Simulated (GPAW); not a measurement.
# 1T-CrSe2 monolayer in an electric field, part 2 of 2

Wanted: the out-of-plane polarisability of 1T-CrSe2 monolayer.

GPAW 26.7.0; GPAW, PAW setups; layer in a repeated cell with vacuum, relaxation of atoms and in-plane cell (the session's first sound run).

So far. Step 5 (In a field): The dipole is now -0.0300 e Å, against -7.5e-5 in the run without a field. Step 8 (Field on): The dipole is now 0.0300 e Å, against -7.5e-5 in the run without a field.

## (9) In a field

Level of this step: GPAW, PAW setups; slab in vacuum (GPAW).

File run.py:

```python
import json
import numpy as np
from ase import Atoms
from gpaw import GPAW, PW
from gpaw.external import ConstantElectricField

slab = Atoms(
    ['Se', 'Cr', 'Se'],
    positions=[
        [1.72529, 0.99610, 8.00000],
        [-0.00000, -0.00000, 9.49638],
        [-0.00000, 1.99219, 10.99277]],
    cell=[[3.45058, -0.0, 0.0], [-1.72529, 2.98829, 0.0], [0.0, 0.0, 18.9928]],
    pbc=[True, True, False],
    magmoms=[0.0, 3.0, 0.0])

slab.calc = GPAW(mode=PW(400), xc='PBE', kpts={'size': (12, 12, 1), 'gamma': True},
                 occupations={'name': 'fermi-dirac', 'width': 0.05}, nbands='160%',
                 convergence={'density': 1e-05}, maxiter=200,
                 poissonsolver={'dipolelayer': 'xy'},
                 external=ConstantElectricField(0.2, [0, 0, 1]),
                 symmetry={'tolerance': 1e-3}, txt='slab.txt')
result = {}
energy = slab.get_potential_energy()
fermi = slab.calc.get_fermi_level()
v = slab.calc.get_electrostatic_potential().mean((0, 1)) - fermi
n = slab.calc.get_pseudo_density().mean((0, 1))
L = slab.cell[2, 2]
z = np.arange(len(v)) * L / len(v)
low, high = slab.positions[:, 2].min(), slab.positions[:, 2].max()
below, above = np.interp([low - 5.8, high + 5.8], z, v)
slopes = [np.interp(x, z, np.gradient(v, z)) for x in (low - 5.8, high + 5.8)]
eps = np.array([[slab.calc.get_eigenvalues(k, s) for k in range(len(slab.calc.get_ibz_k_points()))]
                for s in range(slab.calc.get_number_of_spins())]) - fermi
top, bottom = eps[eps < 0].max(), eps[eps > 0].min()
dipole = slab.get_dipole_moment()[2]
print(f'energy {energy:.4f} eV, Fermi level {fermi:.4f} eV, dipole {dipole:.5f} e A')
print(f'potential 5.8 A off the faces, from the Fermi level: lower {below:.4f} eV, upper {above:.4f} eV')
print(f'slope of the potential there: lower {slopes[0]:.5f}, upper {slopes[1]:.5f} eV/A')
print(f'nearest levels on the mesh: {top:.4f} and {bottom:.4f} eV')
print('magnetic moment', round(slab.get_magnetic_moment(), 3))
result.update(energy=energy, fermi=fermi, dipole=dipole, below=below, above=above, slopes=slopes, edges=[top, bottom],
              z=z.tolist(), v=v.tolist(), n=n.tolist(), positions=slab.positions.tolist(),
              forces=slab.get_forces(apply_constraint=False).tolist(), moments=slab.get_magnetic_moments().tolist())
json.dump(result, open('result.json', 'w'))
```

On the command line:

```bash
> OMP_NUM_THREADS=1 OPENBLAS_NUM_THREADS=1 python run.py
```

Log:

```text
energy -17.6985 eV, Fermi level -1.8889 eV, dipole 0.06001 e A
potential 5.8 A off the faces, from the Fermi level: lower 6.0857 eV, upper 5.0324 eV
slope of the potential there: lower -0.00008, upper 0.00004 eV/A
nearest levels on the mesh: -0.0064 and 0.0040 eV
magnetic moment 2.161
```

The job ended after 2 min (1 thread of Intel Xeon Platinum 8488C (Sapphire Rapids), shared host; peak memory 0.38 GiB).

Electrostatic potential energy of an electron (without an applied field's), less the Fermi level, planar mean against z:

| z (Å) | electrostatic potential energy of an electron (without an applied field's), less the Fermi level, planar mean (eV) |
| --- | --- |
| 0 | 5.56 |
| 1 | 6.09 |
| 2 | 6.09 |
| 3 | 6.09 |
| 4 | 6.08 |
| 5 | 6.08 |
| 6 | 5.95 |
| 7 | 3.46 |
| 8 | -17.7 |
| 9 | -5.64 |
| 10 | -5.74 |
| 11 | -18.3 |
| 12 | 2.61 |
| 13 | 4.92 |
| 14 | 5.03 |
| 15 | 5.03 |
| 16 | 5.03 |
| 17 | 5.03 |
| 18 | 5.03 |

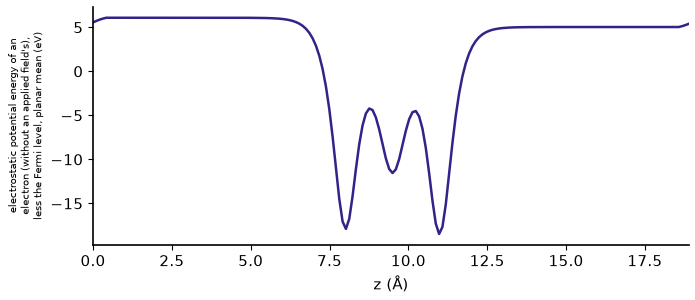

Electrostatic potential energy of an electron (without an applied field's), less the Fermi level, planar mean against z.

The dipole is now 0.0600 e Å, against -7.5e-5 in the run without a field.

## (10) In a field

run.py, as its differences from that of step 9:

```diff
@@ -20,3 +20,3 @@
                  poissonsolver={'dipolelayer': 'xy'},
-                 external=ConstantElectricField(0.2, [0, 0, 1]),
+                 external=ConstantElectricField(0.3, [0, 0, 1]),
                  symmetry={'tolerance': 1e-3}, txt='slab.txt')
```

Log:

```text
energy -17.7060 eV, Fermi level -1.8912 eV, dipole 0.09004 e A
potential 5.8 A off the faces, from the Fermi level: lower 6.3528 eV, upper 4.7723 eV
slope of the potential there: lower -0.00009, upper 0.00003 eV/A
nearest levels on the mesh: -0.0064 and 0.0039 eV
magnetic moment 2.161
```

It took 2.2 min on 1 thread; peak memory 0.38 GiB.

The electrostatic potential energy of an electron (without an applied field's), less the Fermi level, planar mean by z:

| z (Å) | electrostatic potential energy of an electron (without an applied field's), less the Fermi level, planar mean (eV) |
| --- | --- |
| 0 | 5.56 |
| 1 | 6.35 |
| 2 | 6.35 |
| 3 | 6.35 |
| 4 | 6.35 |
| 5 | 6.34 |
| 6 | 6.21 |
| 7 | 3.68 |
| 8 | -17.6 |
| 9 | -5.59 |
| 10 | -5.79 |
| 11 | -18.4 |
| 12 | 2.38 |
| 13 | 4.66 |
| 14 | 4.77 |
| 15 | 4.77 |
| 16 | 4.77 |
| 17 | 4.77 |
| 18 | 4.77 |

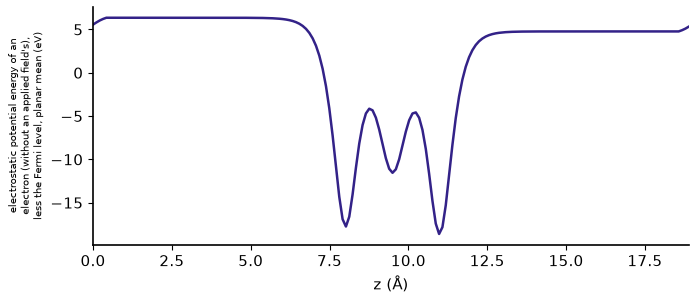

Electrostatic potential energy of an electron (without an applied field's), less the Fermi level, planar mean, plotted against z.

The dipole is now 0.0900 e Å, against -7.5e-5 in the run without a field.

## (11) The series

The members are put on one axis.

This step: induced dipole against applied field (GPAW 26.7.0).

Table of dipole along the normal by field:

| field (V/Å) | dipole along the normal (e·Å) |
| --- | --- |
| -0.200 | -0.0600 |
| -0.100 | -0.0300 |
| -0.050 | -0.0150 |
| 0.000 | -7.5e-5 |
| 0.050 | 0.0150 |
| 0.100 | 0.0300 |
| 0.200 | 0.0600 |
| 0.300 | 0.0900 |

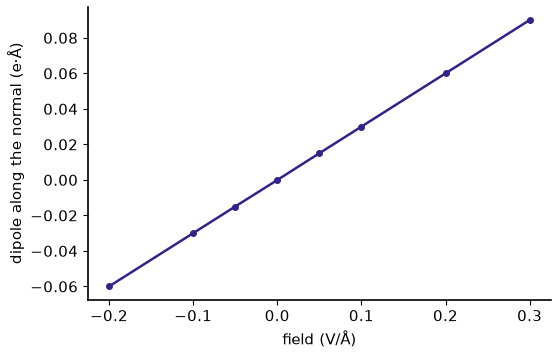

Dipole along the normal, plotted against field.

## (12) Outcome

```
work function, upper and lower face            : 5.559 and 5.553 eV
dipole along the normal                        : -7.5e-5 e Å, near the numerical noise
induced dipole per field                       : 0.300 e Å per V/Å
out-of-plane polarisability per area, α/(ε0 A) : 5.27 Å
```

**Reading.** The field induces 0.300 e Å per V/Å, a polarisable thickness α/(ε0 A) of 5.27 Å beside 2.99 Å between the outermost nuclei. A perfect conductor would give the distance between its two image planes; a dielectric of thickness t gives t(1 - 1/ε). The induced dipole is linear in the field over this range. The starting lattice was a guess from atomic radii; the relaxation moved it by 7 %. One magnetic start was tried; another order may lie lower. The layer's cell and atoms come from the relaxation; spin-orbit coupling and temperature are left out.

[Logs are printed without paths, hosts, clocks, repeated set-up lines and the standing remarks that a program may print on its own settings, such as how far it seeks lower states.]

[Hosts, paths, dates, database ids (printed as entryN), source tags and the programs' standing remarks are cut or masked in the printed files.]
